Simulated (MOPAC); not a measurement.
Frequency calculation, with input and output: C2H5FSi (part 1 of 2)

The run: frequency calculation of C2H5FSi. Method and program: PM7, closed shell, dispersion built in (MOPAC 23.2.5).

The geometry was optimised with PM7.

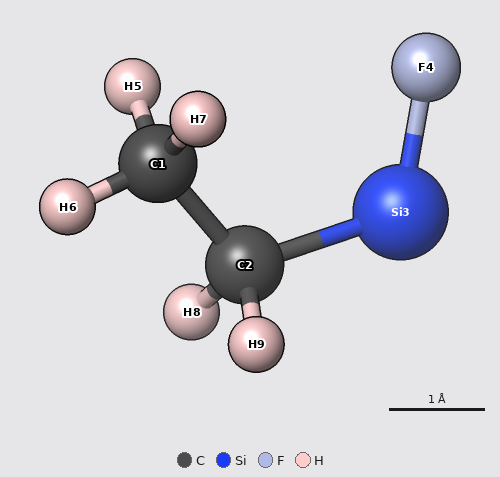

**Figure 1.** The structure as given in the input (ball-and-stick view, seen at a tilt; atoms are numbered from 1 in the order of the input). Bond lengths as drawn: C–C 1.54 Å, C–H 1.10 to 1.13 Å, C–Si 1.83 Å and F–Si 1.56 Å.

**Input file (input.mop)**
```
THERMO(200,600,200) FORCE PM7 THREADS=1 AUX(PRECISION=6)
C2H5FSi

C -0.419603 1 0.798314 1 -0.269213 1
C 0.095121 1 -0.256194 1 0.723296 1
Si 1.004689 1 -1.682625 1 0.023490 1
F 1.135687 1 -1.656510 1 -1.530300 1
H -1.141170 1 0.402379 1 -0.997970 1
H -0.946772 1 1.599915 1 0.271659 1
H 0.379441 1 1.294612 1 -0.838225 1
H -0.776291 1 -0.621316 1 1.334160 1
H 0.730858 1 0.263657 1 1.492238 1
```

Command:
```bash
mopac input.mop
```

**What the program printed**
```
MOPAC v23.2.5
PM7 CALCULATION RESULTS

 *  PM7        - The PM7 Hamiltonian to be used
 *  FORCE      - FORCE CALCULATION SPECIFIED
 *  THREADS=1  - MULTI-THREADING NOT USED
 *  AUX        - OUTPUT AUXILIARY INFORMATION
 *  THERMO     - THERMODYNAMIC QUANTITIES TO BE CALCULATED
THERMO(200,600,200) FORCE PM7 THREADS=1 AUX(PRECISION=6)
 C2H5FSi

   ATOM   CHEMICAL          X               Y               Z
  NUMBER   SYMBOL      (ANGSTROMS)     (ANGSTROMS)     (ANGSTROMS)

     1       C         -0.41960300  *   0.79831400  *  -0.26921300  *
     2       C          0.09512100  *  -0.25619400  *   0.72329600  *
     3      Si          1.00468900  *  -1.68262500  *   0.02349000  *
     4       F          1.13568700  *  -1.65651000  *  -1.53030000  *
     5       H         -1.14117000  *   0.40237900  *  -0.99797000  *
     6       H         -0.94677200  *   1.59991500  *   0.27165900  *
     7       H          0.37944100  *   1.29461200  *  -0.83822500  *
     8       H         -0.77629100  *  -0.62131600  *   1.33416000  *
     9       H          0.73085800  *   0.26365700  *   1.49223800  *

          CARTESIAN COORDINATES

    NO.       ATOM           X           Y           Z

     1         C         -0.4196      0.7983     -0.2692
     2         C          0.0951     -0.2562      0.7233
     3        Si          1.0047     -1.6826      0.0235
     4         F          1.1357     -1.6565     -1.5303
     5         H         -1.1412      0.4024     -0.9980
     6         H         -0.9468      1.5999      0.2717
     7         H          0.3794      1.2946     -0.8382
     8         H         -0.7763     -0.6213      1.3342
     9         H          0.7309      0.2637      1.4922

           Empirical Formula: C2 H5 Si F  =     9 atoms

      MOLECULAR POINT GROUP   :   Cs

      RHF CALCULATION, NO. OF DOUBLY OCCUPIED LEVELS = 12

          HEAT OF FORMATION =     -51.314129 KCALS/MOLE

          CARTESIAN COORDINATE DERIVATIVES

   NUMBER  ATOM         X            Y            Z

     1       C     -0.001417    -0.004041    -0.009022
     2       C     -0.001891    -0.003116    -0.008150
     3      Si      0.004972     0.015259     0.007510
     4       F      0.002284    -0.000767    -0.008435
     5       H      0.003300    -0.006146     0.001504
     6       H     -0.005866    -0.002549     0.002486
     7       H      0.006824     0.002154     0.017693
     8       H      0.011120     0.005614    -0.015314
     9       H     -0.019326    -0.006409     0.011727

 DIPOLE           X         Y         Z       TOTAL
 POINT-CHG.     1.574    -2.614     0.024     3.052
 HYBRID        -3.293    -0.142    -0.024     3.296
 SUM           -1.719    -2.756    -0.001     3.248

          GRADIENT NORM =   0.04443

          MOLECULAR WEIGHT =   76.15

          ROTATIONAL CONSTANTS IN CM(-1)

          A =    0.37857884   B =    0.13495049   C =    0.10330548

           PRINCIPAL MOMENTS OF INERTIA IN UNITS OF 10**(-40)*GRAM-CM**2

          A =       73.9417   B =      207.4298   C =      270.9706

          ORIENTATION OF MOLECULE IN FORCE CALCULATION

    NO.       ATOM         X         Y         Z

     1          C      -1.4963   -1.2946    0.0034
     2          C       0.0405   -1.2946    0.0034
     3         Si       0.8720    0.3365    0.0034
     4          F      -0.1055    1.5516   -0.0103
     5          H      -1.9370   -0.8135   -0.8814
     6          H      -1.8736   -2.3294    0.0029
     7          H      -1.9367   -0.8145    0.8889
     8          H       0.3937   -1.9034   -0.8744
     9          H       0.3934   -1.9045    0.8805

    FIRST DERIVATIVES WILL BE USED IN THE CALCULATION OF SECOND DERIVATIVES

          ESTIMATED TIME TO COMPLETE CALCULATION =        0.00 SECONDS

    FOR POINT-GROUP Cs   THERE ARE   2 UNIQUE SYMMETRY FUNCTIONS.

 STEP:   1 TIME =     0.00 SECS, INTEGRAL =      0.00 TIME LEFT: 172800.00
 STEP:   2 TIME =     0.01 SECS, INTEGRAL =      0.01 TIME LEFT: 172799.99
 STEP:   3 TIME =     0.01 SECS, INTEGRAL =      0.02 TIME LEFT: 172799.98
 STEP:   4 TIME =     0.02 SECS, INTEGRAL =      0.03 TIME LEFT: 172799.97
 STEP:   5 TIME =     0.01 SECS, INTEGRAL =      0.04 TIME LEFT: 172799.96
 STEP:   6 TIME =     0.02 SECS, INTEGRAL =      0.05 TIME LEFT: 172799.95
 STEP:   7 TIME =     0.01 SECS, INTEGRAL =      0.06 TIME LEFT: 172799.94
 STEP:   8 TIME =     0.01 SECS, INTEGRAL =      0.07 TIME LEFT: 172799.93
 STEP:   9 TIME =     0.02 SECS, INTEGRAL =      0.09 TIME LEFT: 172799.91
 STEP:  10 TIME =     0.02 SECS, INTEGRAL =      0.10 TIME LEFT: 172799.90
 STEP:  11 TIME =     0.01 SECS, INTEGRAL =      0.11 TIME LEFT: 172799.89
 STEP:  12 TIME =     0.02 SECS, INTEGRAL =      0.12 TIME LEFT: 172799.88
 STEP:  13 TIME =     0.01 SECS, INTEGRAL =      0.13 TIME LEFT: 172799.87
 STEP:  14 TIME =     0.01 SECS, INTEGRAL =      0.14 TIME LEFT: 172799.86
 STEP:  15 TIME =     0.00 SECS, INTEGRAL =      0.14 TIME LEFT: 172799.86
 STEP:  16 TIME =     0.01 SECS, INTEGRAL =      0.15 TIME LEFT: 172799.85
 STEP:  17 TIME =     0.01 SECS, INTEGRAL =      0.16 TIME LEFT: 172799.84
 STEP:  18 TIME =     0.01 SECS, INTEGRAL =      0.16 TIME LEFT: 172799.84
 STEP:  19                       INTEGRAL =      0.16 TIME LEFT: 172799.84
 STEP:  20                       INTEGRAL =      0.16 TIME LEFT: 172799.84
 STEP:  21                       INTEGRAL =      0.16 TIME LEFT: 172799.84
 STEP:  22 TIME =     0.01 SECS, INTEGRAL =      0.17 TIME LEFT: 172799.83
 STEP:  23 TIME =     0.01 SECS, INTEGRAL =      0.18 TIME LEFT: 172799.82
 STEP:  24 TIME =     0.01 SECS, INTEGRAL =      0.19 TIME LEFT: 172799.81
 STEP:  25                       INTEGRAL =      0.19 TIME LEFT: 172799.81
 STEP:  26                       INTEGRAL =      0.19 TIME LEFT: 172799.81
 STEP:  27                       INTEGRAL =      0.19 TIME LEFT: 172799.81

(To convert to Hartree/Bohr^2, multiply by (10^(-21) x N x a0^2)/(4.184 x 627.51) =  0.0642)

           FORCE MATRIX IN MILLIDYNES/ANGSTROM

                  C  1       C  2      Si  3       F  4       H  5       H  6
 ------------------------------------------------------------------------------
     C    1  11.046648
     C    2   2.963710   9.671905
    Si    3   0.319438   1.858483   6.686933
     F    4   0.037920   0.294534   5.319689   5.475050
     H    5   3.418915   0.618840   0.097249   0.011838   4.186594
     H    6   3.392830   0.692776   0.048199   0.006459   0.467348   4.190697
     H    7   3.418740   0.619931   0.095262   0.011231   0.463737   0.467511
     H    8   0.677196   3.236521   0.497808   0.029425   0.017835   0.024770
     H    9   0.677265   3.238554   0.496943   0.029411   0.046157   0.024990

                  H  7       H  8       H  9
 ------------------------------------------
     H    7   4.186594
     H    8   0.046326   4.035834
     H    9   0.017951   0.455665   4.035834

          HEAT OF FORMATION =     -51.314129 KCALS/MOLE

          ZERO POINT ENERGY      38.850 KCAL/MOL

           NORMAL COORDINATE ANALYSIS (Total motion = 1 Angstrom)

   Root No.       1         2         3         4         5         6         7         8

                 1 A"      1 A'      2 A"      2 A'      3 A'      3 A"      4 A'      4 A"

                  49.9     136.0     182.0     313.7     644.8     696.9     915.1     995.0

           1   -0.0001   -0.0116   -0.0000   -0.0764    0.0302    0.0000   -0.0405   -0.0001
           2    0.0002   -0.1360    0.0000   -0.0873    0.0198   -0.0000   -0.0185    0.0002
           3    0.0409    0.0009    0.0064    0.0001    0.0002   -0.0043    0.0001    0.0285
           4    0.0002   -0.0128    0.0001   -0.0727    0.0160   -0.0003    0.0087    0.0000
           5   -0.0003   -0.0156   -0.0002    0.0653    0.1620    0.0004   -0.0658   -0.0001
           6   -0.0652    0.0001   -0.0331   -0.0005   -0.0007    0.0797   -0.0001   -0.0100
           7   -0.0002   -0.0702   -0.0000    0.0770   -0.0456    0.0001   -0.0972   -0.0000
           8    0.0003   -0.0073    0.0001    0.0342   -0.0478   -0.0001    0.1735    0.0000
           9    0.0565   -0.0003    0.0131    0.0002    0.0000   -0.0167   -0.0015    0.0029
          10    0.0002    0.1173    0.0000   -0.0029    0.0270   -0.0000    0.1652    0.0000
          11   -0.0003    0.1329    0.0000   -0.0248   -0.0542    0.0000   -0.2101    0.0000
          12   -0.0611   -0.0003    0.0016   -0.0000    0.0003    0.0019    0.0022   -0.0002
          13   -0.0596   -0.0481   -0.0055   -0.1174   -0.0462    0.0930    0.0443    0.1847
          14    0.0897   -0.1694   -0.2296   -0.1260   -0.0473   -0.0036    0.0475    0.0057
          15    0.1181    0.0012   -0.1151    0.0029    0.0019   -0.0568   -0.0058   -0.0793
          16    0.0001    0.0698   -0.0010    0.0391    0.1900    0.0002   -0.1997    0.0003
          17   -0.0002   -0.1659    0.0015   -0.1292   -0.0442   -0.0003    0.0532   -0.0005
          18   -0.0380    0.0014    0.2829    0.0008    0.0012   -0.0486   -0.0010   -0.0960
          19    0.0588   -0.0479    0.0063   -0.1176   -0.0461   -0.0926    0.0449   -0.1842
          20   -0.0885   -0.1693    0.2285   -0.1258   -0.0471    0.0030    0.0470   -0.0065
          21    0.1194    0.0008   -0.1174   -0.0028   -0.0014   -0.0574    0.0065   -0.0805
          22   -0.0614    0.0314   -0.0242   -0.0580    0.0572   -0.0354    0.0416   -0.2040
          23    0.1089    0.0039    0.0300    0.0796    0.1635    0.2724   -0.0075   -0.1042
          24   -0.1678   -0.0004   -0.0638   -0.0060   -0.0112   -0.1550    0.0030   -0.0215
          25    0.0626    0.0316    0.0246   -0.0582    0.0572    0.0365    0.0424    0.2041
          26   -0.1107    0.0040   -0.0306    0.0798    0.1637   -0.2739   -0.0081    0.1039
          27   -0.1663    0.0008   -0.0633    0.0052    0.0102   -0.1520   -0.0041   -0.0211

   Root No.       9        10        11        12        13        14        15        16

                 5 A'      6 A'      5 A"      7 A'      8 A'      9 A'      6 A"     10 A'

                1065.9    1090.4    1167.1    1232.8    1284.4    1298.2    1301.5    1405.4

           1   -0.0011   -0.1930    0.0002   -0.0027    0.0001    0.0077    0.0001   -0.0471
           2    0.0507    0.0023   -0.0003    0.0232    0.0196   -0.0373   -0.0002    0.0007
           3   -0.0002   -0.0004   -0.0564   -0.0001   -0.0000    0.0002   -0.0329   -0.0002
           4    0.0105    0.1978   -0.0002   -0.0041   -0.0471    0.0029    0.0000   -0.0225
           5   -0.0250    0.0095    0.0002   -0.0655   -0.0200   -0.0031   -0.0000   -0.0060
           6    0.0001    0.0005    0.0424    0.0003   -0.0001    0.0000   -0.0047   -0.0001
           7   -0.0019    0.0028    0.0000    0.0018    0.0042   -0.0013   -0.0000   -0.0002
           8    0.0095   -0.0128   -0.0000   -0.0016   -0.0003    0.0014    0.0000    0.0001
           9   -0.0001   -0.0002    0.0016   -0.0000   -0.0000   -0.0000   -0.0003    0.0000
          10    0.0043   -0.0070    0.0000   -0.0009   -0.0011    0.0009   -0.0000   -0.0000
          11   -0.0038    0.0084    0.0000    0.0017    0.0003   -0.0007   -0.0000   -0.0000
          12    0.0001    0.0001   -0.0001    0.0000    0.0000    0.0000    0.0000    0.0000
          13   -0.1329   -0.1092   -0.1714   -0.0440   -0.0998   -0.0893    0.1513    0.2427
          14   -0.1078    0.0288    0.0077   -0.0273    0.0041    0.2681    0.2218    0.0785
          15   -0.0054    0.0025    0.0509   -0.0014    0.0376    0.2018    0.0313   -0.0950
          16    0.2910   -0.0710   -0.0003    0.0709    0.0354    0.1528   -0.0014    0.2697
          17   -0.0824   -0.0083    0.0005   -0.0151   -0.0015   -0.0711    0.0020   -0.1105
          18    0.0014    0.0002    0.0781    0.0004    0.0002    0.0009    0.3961    0.0015
          19   -0.1328   -0.1087    0.1710   -0.0440   -0.0994   -0.0879   -0.1514    0.2420
          20   -0.1079    0.0286   -0.0070   -0.0273    0.0037    0.2659   -0.2217    0.0795
          21    0.0057   -0.0025    0.0522    0.0015   -0.0381   -0.2051    0.0326    0.0958
          22   -0.0825    0.1431   -0.2252    0.0326    0.3123   -0.0413    0.0125    0.0407
          23   -0.1001    0.0037   -0.0472    0.2926    0.0009   -0.0034   -0.0011    0.0068
          24    0.0179    0.0124   -0.0284   -0.2163    0.1281   -0.0198   -0.0014    0.0219
          25   -0.0823    0.1437    0.2253    0.0312    0.3133   -0.0414   -0.0124    0.0409
          26   -0.1004    0.0034    0.0469    0.2948   -0.0004   -0.0032    0.0011    0.0065
          27   -0.0176   -0.0119   -0.0274    0.2134   -0.1261    0.0195   -0.0015   -0.0217

   Root No.      17        18        19        20        21

                 7 A"     11 A'      8 A"     12 A'     13 A'

                2598.6    2660.3    2670.8    2690.7    2776.5

           1   -0.0000    0.0008    0.0002   -0.0042   -0.0241
           2    0.0000   -0.0375   -0.0002    0.0142   -0.0006
           3    0.0062    0.0002   -0.0472   -0.0001   -0.0001
           4    0.0002   -0.0050    0.0000   -0.0151   -0.0058
           5   -0.0002    0.0056   -0.0000    0.0266    0.0011
           6   -0.0458   -0.0001   -0.0097   -0.0003    0.0001
           7    0.0000    0.0003   -0.0000    0.0005   -0.0002
           8   -0.0000    0.0007    0.0000    0.0020   -0.0001
           9   -0.0009   -0.0001   -0.0001   -0.0000    0.0000
          10    0.0000    0.0000   -0.0000    0.0000   -0.0000
          11    0.0000   -0.0001   -0.0000   -0.0003    0.0001
          12    0.0000    0.0001    0.0000    0.0001   -0.0001
          13   -0.0284   -0.0801    0.1700    0.0226    0.1219
          14    0.0327    0.0649   -0.1782   -0.0148   -0.1376
          15   -0.0552   -0.1580    0.3056    0.0396    0.2538
          16   -0.0000    0.1407    0.0001   -0.0546    0.1040
          17    0.0000    0.3402   -0.0002   -0.1322    0.2912
          18    0.0052   -0.0012   -0.0246    0.0005   -0.0011
          19    0.0288   -0.0811   -0.1721    0.0230    0.1236
          20   -0.0333    0.0664    0.1813   -0.0153   -0.1401
          21   -0.0547    0.1570    0.3026   -0.0391   -0.2516
          22   -0.1355    0.0312   -0.0250    0.1127    0.0061
          23    0.2309   -0.0550    0.0379   -0.1878   -0.0089
          24    0.2983   -0.0830    0.0488   -0.2817   -0.0129
          25    0.1334    0.0307    0.0247    0.1109    0.0058
          26   -0.2278   -0.0542   -0.0374   -0.1850   -0.0086
          27    0.3016    0.0836    0.0494    0.2840    0.0134

           MASS-WEIGHTED COORDINATE ANALYSIS (NORMAL COORDINATES)

   Root No.       1         2         3         4         5         6         7         8

                 1 A"      1 A'      2 A"      2 A'      3 A'      3 A"      4 A'      4 A"

                  49.9     136.0     182.0     313.7     644.8     696.9     915.1     995.0

           1   -0.0008   -0.0391   -0.0002   -0.3463    0.1313    0.0002   -0.0871   -0.0008
           2    0.0012   -0.4571    0.0003   -0.3955    0.0862   -0.0003   -0.0398    0.0012
           3    0.2322    0.0030    0.0453    0.0005    0.0008   -0.0269    0.0002    0.2161
           4    0.0013   -0.0431    0.0007   -0.3295    0.0696   -0.0016    0.0187    0.0002
           5   -0.0019   -0.0524   -0.0012    0.2958    0.7049    0.0026   -0.1415   -0.0004
           6   -0.3699    0.0004   -0.2323   -0.0022   -0.0030    0.4952   -0.0001   -0.0760
           7   -0.0017   -0.3610   -0.0005    0.5332   -0.3036    0.0005   -0.3194   -0.0001
           8    0.0025   -0.0373    0.0006    0.2365   -0.3184   -0.0007    0.5702    0.0001
           9    0.4905   -0.0018    0.1402    0.0012    0.0001   -0.1582   -0.0048    0.0341
          10    0.0016    0.4961    0.0001   -0.0166    0.1478   -0.0002    0.4465    0.0001
          11   -0.0022    0.5619    0.0001   -0.1413   -0.2967    0.0001   -0.5680    0.0000
          12   -0.4359   -0.0014    0.0141   -0.0001    0.0014    0.0147    0.0059   -0.0018
          13   -0.0980   -0.0469   -0.0113   -0.1541   -0.0583    0.1673    0.0276    0.4060
          14    0.1475   -0.1649   -0.4673   -0.1653   -0.0596   -0.0065    0.0296    0.0125
          15    0.1940    0.0012   -0.2342    0.0038    0.0023   -0.1022   -0.0036   -0.1742
          16    0.0002    0.0680   -0.0020    0.0513    0.2395    0.0004   -0.1243    0.0007
          17   -0.0003   -0.1616    0.0030   -0.1695   -0.0557   -0.0005    0.0331   -0.0011
          18   -0.0625    0.0014    0.5757    0.0010    0.0015   -0.0875   -0.0006   -0.2109
          19    0.0966   -0.0467    0.0129   -0.1544   -0.0582   -0.1666    0.0279   -0.4048
          20   -0.1455   -0.1649    0.4649   -0.1651   -0.0594    0.0054    0.0292   -0.0143
          21    0.1962    0.0007   -0.2389   -0.0037   -0.0017   -0.1034    0.0041   -0.1769
          22   -0.1009    0.0306   -0.0492   -0.0761    0.0721   -0.0637    0.0259   -0.4483
          23    0.1791    0.0038    0.0610    0.1044    0.2061    0.4901   -0.0047   -0.2289
          24   -0.2759   -0.0004   -0.1298   -0.0079   -0.0141   -0.2790    0.0019   -0.0472
          25    0.1028    0.0308    0.0500   -0.0764    0.0721    0.0658    0.0264    0.4486
          26   -0.1819    0.0039   -0.0624    0.1047    0.2064   -0.4929   -0.0050    0.2284
          27   -0.2733    0.0008   -0.1289    0.0068    0.0128   -0.2735   -0.0026   -0.0464

   Root No.       9        10        11        12        13        14        15        16

                 5 A'      6 A'      5 A"      7 A'      8 A'      9 A'      6 A"     10 A'

                1065.9    1090.4    1167.1    1232.8    1284.4    1298.2    1301.5    1405.4
```

Run time: the MOPAC run behind this (9 atoms in its input) took 0.24 s on one thread of Arm Neoverse N1. The host was shared, so the time is rough.
